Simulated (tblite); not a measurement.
# One shape, several levels: C2H5NO (Acetaldoxime)

We compute a comparison of 3 runs (IPEA1-xTB, GFN2-xTB, GFN1-xTB) of C2H5NO (Acetaldoxime). 

Program for the calculation: tblite 0.8.0.

20 further runs of the same task are left out: 20 set aside as unsound or not needed.

**1. The system as given**

C2H5NO has 9 atoms, charge 0, and is taken as a singlet. SMILES: `CC=NO`. The C1–H6 distance was set to 1.629 Å, away from the relaxed value. At this shape a bond of the SMILES string is far longer than usual.

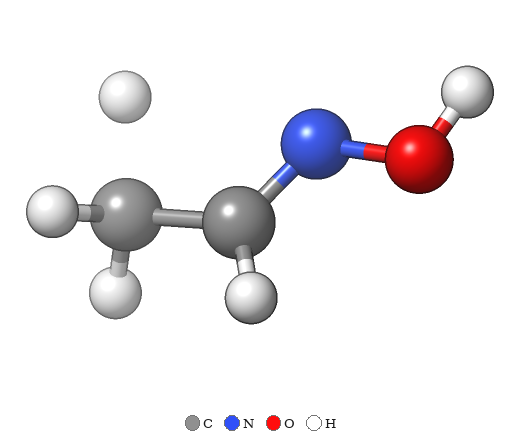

The structure, seen from a chosen angle (carbon grey, nitrogen blue, oxygen red, hydrogen white).

**2. Energy and gradient at IPEA1-xTB (run 1)**

job.py

```python
import json
import numpy as np
from ase import Atoms
from ase.units import Bohr
from tblite.ase import TBLite
from ase.units import Hartree
from ase.units import Debye

atoms = Atoms(["C", "C", "N", "O", "H", "H", "H", "H", "H"], positions=Bohr * np.array([
    [-2.495147, 0.540499, 0.711113],
    [-0.947008, -1.005674, -1.041683],
    [1.428170, -0.849300, -0.986352],
    [2.715603, -2.369263, -2.712239],
    [-3.649411, -0.690997, 1.888866],
    [-0.678336, 2.269977, 2.496914],
    [-3.762681, 1.754705, -0.364500],
    [-1.935278, -2.254538, -2.352473],
    [4.479378, -2.007248, -2.401681],
]))
start = atoms.get_positions()

atoms.calc = TBLite(method="IPEA1-xTB", charge=0, accuracy=0.1, spin_polarization=1.0)
print(f"Potential energy: {atoms.get_potential_energy() / Hartree:.6f} Eh")
print(f"Dipole: {np.linalg.norm(atoms.get_dipole_moment()) / Debye:.4f} D")
print("Charges:", np.round(atoms.get_charges(), 4))
print("Forces (eV/angstrom):")
for a, F in zip(atoms, atoms.get_forces()):
    print(f"{a.symbol:<2} {F[0]:11.6f} {F[1]:11.6f} {F[2]:11.6f}")
json.dump(dict(energy=atoms.get_potential_energy(), forces=atoms.get_forces().tolist(), dipole=atoms.get_dipole_moment().tolist(), charges=atoms.get_charges().tolist(),
               symbols=atoms.get_chemical_symbols(), start=start.tolist(), final=atoms.positions.tolist()), open("results.json", "w"))
```

On the command line:

```sh
$ python job.py
```

Output:

```text
------------------------------------------------------------
  cycle        total energy    energy error   density error
------------------------------------------------------------
      1     -15.86340144961  -1.6045252E+01   3.2696910E-01
      2     -15.87957769647  -1.6176247E-02   2.2508943E-01
      3     -15.84653618775   3.3041509E-02   1.6203255E-01
      4     -16.01260410303  -1.6606792E-01   1.3732610E-02
      5     -16.01374245207  -1.1383490E-03   9.6868511E-03
      6     -16.01428505142  -5.4259934E-04   2.2781100E-03
      7     -16.01433065575  -4.5604335E-05   7.3968036E-04
      8     -16.01433232720  -1.6714434E-06   3.2312296E-04
      9     -16.01433257133  -2.4413037E-07   2.4988976E-04
     10     -16.01433313559  -5.6426381E-07   8.7453542E-06
     11     -16.01433313577  -1.8038904E-10   5.4060887E-06
     12     -16.01433313603  -2.6054892E-10   7.4453742E-07
------------------------------------------------------------

 total:                                   0.009 sec
Potential energy: -16.014333 Eh
Dipole: 1.4291 D
Charges: [-0.0378  0.0618 -0.1503 -0.2574  0.0404  0.0103  0.0405  0.0785  0.214 ]
Forces (eV/angstrom):
C     2.870698    2.242571    2.295902
C     0.504983    0.762981    0.794000
N     0.160408   -0.791254   -0.892126
O    -0.209443    0.810022    0.910403
H     0.343074    0.348278    0.433061
H    -3.862393   -3.605905   -3.719346
H     0.352032    0.409493    0.366743
H    -0.077910    0.037503    0.039839
H    -0.081449   -0.213690   -0.228474
```

It took 0.33 s on 1 thread of Arm Neoverse N1, shared host.

**3. Energy and gradient at GFN2-xTB (run 2)**

xtb_job.py

```python
import json
import numpy as np
from tblite.interface import Calculator

symbols = ["C", "C", "N", "O", "H", "H", "H", "H", "H"]
numbers = np.array([6, 6, 7, 8, 1, 1, 1, 1, 1])
positions = np.array([
    [-1.320375, 0.286020, 0.376305],
    [-0.501135, -0.532180, -0.551235],
    [0.755755, -0.449430, -0.521955],
    [1.437035, -1.253760, -1.435255],
    [-1.931185, -0.365660, 0.999545],
    [-0.358960, 1.201220, 1.321310],
    [-1.991125, 0.928550, -0.192885],
    [-1.024105, -1.193050, -1.244875],
    [2.370385, -1.062190, -1.270915],
]) / 0.5291772

xtb = Calculator("GFN2-xTB", numbers, positions, charge=0, uhf=0)
xtb.set("verbosity", 0)
xtb.set("accuracy", 0.1)
wfn = xtb.singlepoint()

print(f"E(total): {wfn.get('energy') * 27.211386:.8f} eV")
eps = np.atleast_2d(wfn.get("orbital-energies")) * 27.211386
occ = np.atleast_2d(wfn.get("orbital-occupations"))
filled = occ.sum(axis=0) if eps.shape[0] == 1 else occ[0]
homo = np.nonzero(filled > 0.5)[0].max()
print(f"HOMO {eps[0, homo]:.4f} eV")
if homo + 1 < eps.shape[1]:
    print(f"LUMO {eps[0, homo + 1]:.4f} eV, gap {eps[0, homo + 1] - eps[0, homo]:.4f} eV")
mu = wfn.get("dipole") * 2.541746
print(f"Dipole moment: {np.linalg.norm(mu):.4f} D, components " + " ".join(f"{c:.4f}" for c in mu))
q = wfn.get("charges")
g = wfn.get("gradient")
print("atom     charge      dE/dx        dE/dy        dE/dz   (Eh/bohr)")
for i, s in enumerate(symbols):
    print(f"{s:<2}{i + 1:<3} {q[i]:9.4f} {g[i, 0]:12.7f} {g[i, 1]:12.7f} {g[i, 2]:12.7f}")
print(f"gradient norm {np.linalg.norm(g):.6f} Eh/bohr")
out = {k: np.asarray(wfn.get(k)).tolist() for k in ("energy", "gradient", "charges", "dipole", "orbital-energies", "orbital-occupations")}
out.update(symbols=symbols, positions=(positions * 0.529177210903).tolist())
json.dump(out, open("results.json", "w"))
```

On the command line:

```sh
$ python xtb_job.py
```

Output:

```text
E(total): -372.26501331 eV
HOMO -10.6570 eV
LUMO -6.3225 eV, gap 4.3344 eV
Dipole moment: 0.8334 D, components -0.7784 0.1793 0.2377
atom     charge      dE/dx        dE/dy        dE/dz   (Eh/bohr)
C 1     -0.0699   -0.0359560   -0.0283770   -0.0291023
C 2      0.0670   -0.0048118   -0.0101022   -0.0105905
N 3     -0.1093    0.0001270    0.0012746    0.0016985
O 4     -0.3557    0.0000517    0.0000953   -0.0001386
H 5      0.0644   -0.0060265   -0.0050373   -0.0061076
H 6     -0.0095    0.0511130    0.0482319    0.0497712
H 7      0.0644   -0.0061640   -0.0058185   -0.0052366
H 8      0.0372    0.0019056   -0.0002987   -0.0003352
H 9      0.3113   -0.0002388    0.0000320    0.0000411
gradient norm 0.103948 Eh/bohr
```

Run time: 0.26 s. Hardware: 1 thread of Arm Neoverse N1, shared host.

**4. Energy and gradient at GFN1-xTB (run 3)**

job.py

```python
import json
import numpy as np
from tblite.interface import Calculator

symbols = ["C", "C", "N", "O", "H", "H", "H", "H", "H"]
numbers = np.array([6, 6, 7, 8, 1, 1, 1, 1, 1])
positions = np.array([  # bohr
    [-2.495147, 0.540499, 0.711113],
    [-0.947008, -1.005674, -1.041683],
    [1.428170, -0.849300, -0.986352],
    [2.715603, -2.369263, -2.712239],
    [-3.649411, -0.690997, 1.888866],
    [-0.678336, 2.269977, 2.496914],
    [-3.762681, 1.754705, -0.364500],
    [-1.935278, -2.254538, -2.352473],
    [4.479378, -2.007248, -2.401681],
])

xtb = Calculator("GFN1-xTB", numbers, positions, charge=0, uhf=0)
xtb.set("verbosity", 0)
xtb.set("accuracy", 0.1)
sp = xtb.singlepoint()

print(f"E(total): {sp.get('energy') * 27.211386:.8f} eV")
eps = np.atleast_2d(sp.get("orbital-energies")) * 27.211386
occ = np.atleast_2d(sp.get("orbital-occupations"))
filled = occ.sum(axis=0) if eps.shape[0] == 1 else occ[0]
homo = np.nonzero(filled > 0.5)[0].max()
print(f"HOMO {eps[0, homo]:.4f} eV")
if homo + 1 < eps.shape[1]:
    print(f"LUMO {eps[0, homo + 1]:.4f} eV, gap {eps[0, homo + 1] - eps[0, homo]:.4f} eV")
mu = sp.get("dipole") * 2.541746
print(f"Dipole moment: {np.linalg.norm(mu):.4f} D, components " + " ".join(f"{c:.4f}" for c in mu))
q = sp.get("charges")
g = sp.get("gradient")
print("atom     charge      dE/dx        dE/dy        dE/dz   (Eh/bohr)")
for i, s in enumerate(symbols):
    print(f"{s:<2}{i + 1:<3} {q[i]:9.4f} {g[i, 0]:12.7f} {g[i, 1]:12.7f} {g[i, 2]:12.7f}")
print(f"gradient norm {np.linalg.norm(g):.6f} Eh/bohr")
out = {k: np.asarray(sp.get(k)).tolist() for k in ("energy", "gradient", "charges", "dipole", "orbital-energies", "orbital-occupations")}
out.update(symbols=symbols, positions=(positions * 0.529177210903).tolist())
json.dump(out, open("results.json", "w"))
```

On the command line:

```sh
$ python job.py
```

Output:

```text
E(total): -399.07002818 eV
HOMO -11.8709 eV
LUMO -7.0005 eV, gap 4.8705 eV
Dipole moment: 0.7237 D, components -0.5281 0.3183 0.3788
atom     charge      dE/dx        dE/dy        dE/dz   (Eh/bohr)
C 1     -0.0671   -0.0430920   -0.0369880   -0.0380847
C 2      0.1377    0.0046659    0.0011486    0.0011978
N 3     -0.0910   -0.0193876   -0.0064026   -0.0057236
O 4     -0.4503    0.0111386    0.0011308    0.0004478
H 5      0.0418   -0.0039204   -0.0041360   -0.0062924
H 6      0.0035    0.0553690    0.0521435    0.0538044
H 7      0.0418   -0.0040142   -0.0059662   -0.0044539
H 8      0.0429    0.0022375   -0.0001995   -0.0002345
H 9      0.3408   -0.0029970   -0.0007306   -0.0006609
gradient norm 0.118800 Eh/bohr
```

It took 0.22 s on 1 thread of Arm Neoverse N1, shared host.

**5. All runs side by side**

```tsv
run	level	spin polarization	energy (Eh)	dipole moment (D)	largest force (eV/Å)	wall time
1	IPEA1-xTB	1	-16.014333	1.43	6.462	0.33 s
2	GFN2-xTB	–	-13.680487	0.83	4.428	0.26 s
3	GFN1-xTB	–	-14.665553	0.72	4.791	0.22 s
```

**6. Results**

```
                       quantity         value
            run 3: total energy  -14.66555 Eh
           run 3: dipole moment        0.72 D
             run 3: HOMO energy     -11.87 eV
             run 3: LUMO energy      -7.00 eV
           run 3: HOMO–LUMO gap       4.87 eV
run 3: largest force on an atom    4.791 eV/Å
```

The dipole moment (its size) runs from 0.72 D (GFN1-xTB) to 1.43 D (IPEA1-xTB). Force-field and semi-empirical energies have zeros of their own, so their totals don't compare. All runs together took 0.81 s, the longest 0.33 s.
